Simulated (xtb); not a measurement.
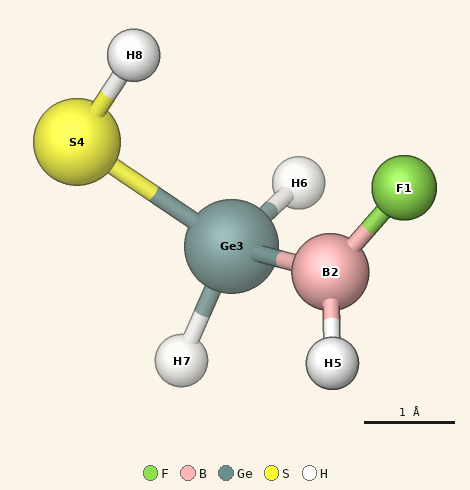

*The starting structure (ball-and-stick view, seen at a tilt; atoms are numbered from 1 in the order of the input). Sticks mark near contacts.*

Bond lengths as drawn: B–F 1.36 Å, B–Ge 1.94 Å, B–H 1.24 Å, Ge–H 1.52 Å, Ge–S 2.16 Å and H–S 1.36 Å.

# GeBH$_{4}$SF: geometry relaxation (part 1 of 5)

The run: geometry relaxation of GeBH$_{4}$SF. Method and program: GFN2-xTB (xtb 6.7.1 later snapshot).

## The program's output
```
* xtb version 6.7.1
   ID    Z sym.   atoms
    1    9 f      1
    2    5 b      2
    3   32 ge     3
    4   16 s      4
    5    1 h      5-8

           -------------------------------------------------
          |                Calculation Setup                |
           -------------------------------------------------

          program call               : xtb mol.coord --chrg 0 --ohess extreme
          coordinate file            : mol.coord
          omp threads                :                     1

           -------------------------------------------------
          |                 G F N 2 - x T B                 |
           -------------------------------------------------

      * Hamiltonian:
        H0-scaling (s, p, d)           1.850000    2.230000    2.230000
        zeta-weighting                 0.500000
      * Dispersion:
        s8                             2.700000
        a1                             0.520000
        a2                             5.000000
        s9                             5.000000
      * Repulsion:
        kExp                           1.500000    1.000000
        rExp                           1.000000
      * Coulomb:
        alpha                          2.000000
        third order                    shell-resolved
        anisotropic                    true
        a3                             3.000000
        a5                             4.000000
        cn-shift                       1.200000
        cn-exp                         4.000000
        max-rad                        5.000000

          ...................................................
          :                      SETUP                      :
          :.................................................:
          :  # basis functions                  32          :
          :  # atomic orbitals                  30          :
          :  # shells                           14          :
          :  # electrons                        24          :
          :  max. iterations                   250          :
          :  Hamiltonian                  GFN2-xTB          :
          :  restarted?                      false          :
          :  GBSA solvation                  false          :
          :  PC potential                    false          :
          :  electronic temp.          300.0000000     K    :
          :  accuracy                    1.0000000          :
          :  -> integral cutoff          0.2500000E+02      :
          :  -> integral neglect         0.1000000E-07      :
          :  -> SCF convergence          0.1000000E-05 Eh   :
          :  -> wf. convergence          0.1000000E-03 e    :
          :  Broyden damping             0.4000000          :
          :  net charge                          0          :
          :  unpaired electrons                  0          :
          ...................................................

 iter      E             dE          RMSdq      gap      omega  full diag
   1    -12.7713257 -0.127713E+02  0.101E+01    4.21       0.0  T
   2    -12.7756829 -0.435723E-02  0.129E+01    0.88       1.0  T
   3    -13.2692827 -0.493600E+00  0.600E+00    2.22       1.0  T
   4    -13.2028033  0.664793E-01  0.501E+00    1.43       1.0  T
   5    -13.2730142 -0.702109E-01  0.161E+00    2.77       1.0  T
   6    -13.2796088 -0.659457E-02  0.484E-01    2.35       1.0  T
   7    -13.2797239 -0.115089E-03  0.235E-01    2.38       1.0  T
   8    -13.2797421 -0.182352E-04  0.604E-02    2.41       1.0  T
   9    -13.2797536 -0.114990E-04  0.257E-02    2.39       1.4  T
  10    -13.2797543 -0.687554E-06  0.146E-02    2.40       2.4  T
  11    -13.2797550 -0.739404E-06  0.311E-03    2.40      11.4  T
  12    -13.2797551 -0.123803E-07  0.993E-04    2.40      35.6  T
  13    -13.2797551 -0.183341E-08  0.177E-04    2.40     199.9  T

   *** convergence criteria satisfied after 13 iterations ***

         #    Occupation            Energy/Eh            Energy/eV
      -------------------------------------------------------------
         1        2.0000           -0.8318170             -22.6349
       ...           ...                  ...                  ...
         6        2.0000           -0.5391057             -14.6698
         7        2.0000           -0.5053997             -13.7526
         8        2.0000           -0.4971798             -13.5289
         9        2.0000           -0.4543081             -12.3624
        10        2.0000           -0.4512313             -12.2786
        11        2.0000           -0.4268861             -11.6162
        12        2.0000           -0.3920203             -10.6674 (HOMO)
        13                         -0.3039427              -8.2707 (LUMO)
        14                         -0.1862237              -5.0674
        15                         -0.1329705              -3.6183
        16                         -0.1222442              -3.3264
        17                         -0.0997939              -2.7155
       ...                                ...                  ...
        30                          1.2029429              32.7337
      -------------------------------------------------------------
                  HL-Gap            0.0880776 Eh            2.3967 eV
             Fermi-level           -0.3479815 Eh           -9.4691 eV

 SCC (total)                   0 d,  0 h,  0 min,  0.005 sec
 SCC setup                      ...        0 min,  0.000 sec (  1.396%)
 Dispersion                     ...        0 min,  0.000 sec (  0.610%)
 classical contributions        ...        0 min,  0.000 sec (  0.155%)
 integral evaluation            ...        0 min,  0.001 sec ( 13.411%)
 iterations                     ...        0 min,  0.003 sec ( 60.051%)
 molecular gradient             ...        0 min,  0.001 sec ( 22.507%)
 printout                       ...        0 min,  0.000 sec (  1.624%)

         :::::::::::::::::::::::::::::::::::::::::::::::::::::
         ::                     SUMMARY                     ::
         :::::::::::::::::::::::::::::::::::::::::::::::::::::
         :: total energy             -13.227332339339 Eh    ::
         :: gradient norm              0.079797319228 Eh/a0 ::
         :: HOMO-LUMO gap              2.396714005988 eV    ::
         ::.................................................::
         :: SCC energy               -13.279751073456 Eh    ::
         :: -> isotropic ES            0.032488987956 Eh    ::
         :: -> anisotropic ES          0.000480737184 Eh    ::
         :: -> anisotropic XC          0.000487680575 Eh    ::
         :: -> dispersion             -0.004404745527 Eh    ::
         :: repulsion energy           0.052418734117 Eh    ::
         :: add. restraining           0.000000000000 Eh    ::
         :: total charge              -0.000000000000 e     ::
         :::::::::::::::::::::::::::::::::::::::::::::::::::::

      -----------------------------------------------------------
     |                   =====================                   |
     |                        A N C O P T                        |
     |                   =====================                   |
     |               Approximate Normal Coordinate               |
     |                Rational Function Optimizer                |
      -----------------------------------------------------------

          ...................................................
          :                      SETUP                      :
          :.................................................:
          :   optimization level           extreme          :
          :   max. optcycles                   200          :
          :   ANC micro-cycles                  20          :
          :   degrees of freedom                18          :
          :.................................................:
          :   RF solver                   davidson          :
          :   write xtbopt.log                true          :
          :   linear?                        false          :
          :   energy convergence         0.5000000E-07 Eh   :
          :   grad. convergence          0.5000000E-04 Eh/α :
          :   maximum RF displ.          1.0000000          :
          :   Hlow (freq-cutoff)         0.1000000E-01      :
          :   Hmax (freq-cutoff)         5.0000000          :
          :   S6 in model hess.         20.0000000          :
          ...................................................

generating ANC from exact Hessian ...
Using Lindh-Hessian (1995)
 Shifting diagonal of input Hessian by    9.5475599010667531E-003
 Lowest  eigenvalues of input Hessian
    0.000000    0.000000    0.000000    0.000000    0.000000    0.000000
    0.010000    0.010987    0.011097    0.013992    0.015056    0.016015
    0.017631    0.022596    0.024900    0.048571    0.083986    0.156626
 Highest eigenvalues
    0.287642    0.407687    0.459489    0.730884    0.761875    1.387625

........................................................................
.............................. CYCLE    1 ..............................
........................................................................

 iter      E             dE          RMSdq      gap      omega  full diag
   1    -13.2797551 -0.132798E+02  0.119E-04    2.40       0.0  T
   2    -13.2797551 -0.105214E-10  0.677E-05    2.40     522.0  T
   3    -13.2797551 -0.225064E-10  0.453E-05    2.40     780.1  T
     SCC iter.                  ...        0 min,  0.001 sec
     gradient                   ...        0 min,  0.001 sec
 * total energy  :   -13.2273323 Eh     change       -0.2770406E-10 Eh
   gradient norm :     0.0797977 Eh/α   predicted     0.0000000E+00 (-100.00%)
   displ. norm   :     0.2881586 α      lambda       -0.1187519E-01
   maximum displ.:     0.1525259 α      in ANC's #8, #6, #12, ...

........................................................................
.............................. CYCLE    2 ..............................
........................................................................

 iter      E             dE          RMSdq      gap      omega  full diag
   1    -13.2864318 -0.132864E+02  0.996E-01    2.44       0.0  T
   2    -13.2866971 -0.265277E-03  0.526E-01    2.21       1.0  T
   3    -13.2864368  0.260342E-03  0.425E-01    2.25       1.0  T
   4    -13.2868032 -0.366383E-03  0.150E-01    2.20       1.0  T
   5    -13.2868345 -0.313514E-04  0.705E-02    2.18       1.0  T
   6    -13.2868451 -0.105635E-04  0.391E-02    2.20       1.0  T
   7    -13.2868462 -0.117818E-05  0.872E-03    2.20       4.1  T
   8    -13.2868463 -0.690727E-07  0.299E-03    2.20      11.8  T
   9    -13.2868463 -0.591381E-08  0.727E-04    2.20      48.6  T
  10    -13.2868463 -0.531431E-09  0.123E-04    2.20     287.2  T
     SCC iter.                  ...        0 min,  0.002 sec
     gradient                   ...        0 min,  0.001 sec
 * total energy  :   -13.2336681 Eh     change       -0.6335727E-02 Eh
   gradient norm :     0.0404442 Eh/α   predicted    -0.6430623E-02 (   1.50%)
   displ. norm   :     0.2043757 α      lambda       -0.3444227E-02
   maximum displ.:     0.1378487 α      in ANC's #5, #9, #7, ...

........................................................................
.............................. CYCLE    3 ..............................
........................................................................

 iter      E             dE          RMSdq      gap      omega  full diag
   1    -13.2942220 -0.132942E+02  0.836E-01    2.35       0.0  T
   2    -13.2942836 -0.615805E-04  0.459E-01    2.28       1.0  T
   3    -13.2941241  0.159519E-03  0.283E-01    2.26       1.0  T
   4    -13.2942349 -0.110821E-03  0.177E-01    2.27       1.0  T
   5    -13.2943295 -0.945800E-04  0.278E-02    2.26       1.3  T
   6    -13.2943303 -0.798002E-06  0.798E-03    2.27       4.4  T
   7    -13.2943303 -0.472262E-07  0.261E-03    2.27      13.5  T
   8    -13.2943303 -0.199108E-08  0.950E-04    2.27      37.2  T
   9    -13.2943303 -0.723169E-09  0.521E-04    2.27      67.8  T
     SCC iter.                  ...        0 min,  0.002 sec
     gradient                   ...        0 min,  0.001 sec
 * total energy  :   -13.2348547 Eh     change       -0.1186669E-02 Eh
   gradient norm :     0.0138586 Eh/α   predicted    -0.1794046E-02 (  51.18%)
   displ. norm   :     0.1875917 α      lambda       -0.1314135E-02
   maximum displ.:     0.0968633 α      in ANC's #5, #9, #2, ...

........................................................................
.............................. CYCLE    4 ..............................
........................................................................

 iter      E             dE          RMSdq      gap      omega  full diag
   1    -13.2950221 -0.132950E+02  0.878E-01    2.28       0.0  T
   2    -13.2950640 -0.418954E-04  0.488E-01    2.35       1.0  T
   3    -13.2949165  0.147544E-03  0.332E-01    2.33       1.0  T
   4    -13.2950318 -0.115330E-03  0.164E-01    2.34       1.0  T
   5    -13.2951215 -0.897350E-04  0.573E-02    2.35       1.0  T
   6    -13.2951270 -0.544897E-05  0.805E-03    2.35       4.4  T
   7    -13.2951270 -0.378157E-07  0.154E-03    2.35      22.9  T
   8    -13.2951270 -0.306048E-08  0.493E-04    2.35      71.8  T
   9    -13.2951270 -0.139419E-09  0.165E-04    2.35     214.0  T
     SCC iter.                  ...        0 min,  0.002 sec
     gradient                   ...        0 min,  0.001 sec
 * total energy  :   -13.2350286 Eh     change       -0.1738908E-03 Eh
   gradient norm :     0.0087769 Eh/α   predicted    -0.6801901E-03 ( 291.16%)
   displ. norm   :     0.1673365 α      lambda       -0.1008643E-02
   maximum displ.:     0.0975215 α      in ANC's #5, #6, #7, ...

........................................................................
.............................. CYCLE    5 ..............................
........................................................................

 iter      E             dE          RMSdq      gap      omega  full diag
   1    -13.2943051 -0.132943E+02  0.663E-01    2.37       0.0  T
   2    -13.2943123 -0.717525E-05  0.396E-01    2.35       1.0  T
   3    -13.2943121  0.214761E-06  0.478E-02    2.36       1.0  T
   4    -13.2943146 -0.249193E-05  0.236E-02    2.35       1.5  T
   5    -13.2943144  0.193415E-06  0.167E-02    2.35       2.1  T
   6    -13.2943151 -0.761063E-06  0.681E-03    2.36       5.2  T
   7    -13.2943152 -0.314476E-07  0.878E-04    2.35      40.3  T
   8    -13.2943152 -0.207018E-09  0.335E-04    2.36     105.5  T
     SCC iter.                  ...        0 min,  0.001 sec
     gradient                   ...        0 min,  0.001 sec
 * total energy  :   -13.2351702 Eh     change       -0.1415957E-03 Eh
   gradient norm :     0.0064160 Eh/α   predicted    -0.5184431E-03 ( 266.14%)
   displ. norm   :     0.1199682 α      lambda       -0.5439818E-03
   maximum displ.:     0.1041115 α      in ANC's #5, #7, #8, ...

........................................................................
.............................. CYCLE    6 ..............................
........................................................................

 iter      E             dE          RMSdq      gap      omega  full diag
   1    -13.2937424 -0.132937E+02  0.439E-01    2.33       0.0  T
   2    -13.2937461 -0.374637E-05  0.276E-01    2.32       1.0  T
   3    -13.2936826  0.635069E-04  0.143E-01    2.32       1.0  T
   4    -13.2937450 -0.623661E-04  0.536E-02    2.32       1.0  T
   5    -13.2937543 -0.929538E-05  0.161E-02    2.31       2.2  T
   6    -13.2937545 -0.263883E-06  0.314E-03    2.32      11.2  T
   7    -13.2937545 -0.809588E-08  0.154E-03    2.32      23.0  T
   8    -13.2937545 -0.247045E-08  0.474E-04    2.32      74.6  T
   9    -13.2937545 -0.278137E-09  0.729E-05    2.32     485.1  T
     SCC iter.                  ...        0 min,  0.002 sec
     gradient                   ...        0 min,  0.001 sec
 * total energy  :   -13.2353845 Eh     change       -0.2142642E-03 Eh
   gradient norm :     0.0027572 Eh/α   predicted    -0.2759076E-03 (  28.77%)
   displ. norm   :     0.0357772 α      lambda       -0.5394670E-04
   maximum displ.:     0.0240049 α      in ANC's #5, #2, #9, ...
```

The xtb run behind this (8 atoms in its input) took 0.28 s (wall time) on one thread of Arm Neoverse V1. The command was `xtb mol.coord --chrg 0 --ohess extreme | tee run.log`. The host was shared with other jobs, which can slow a run.
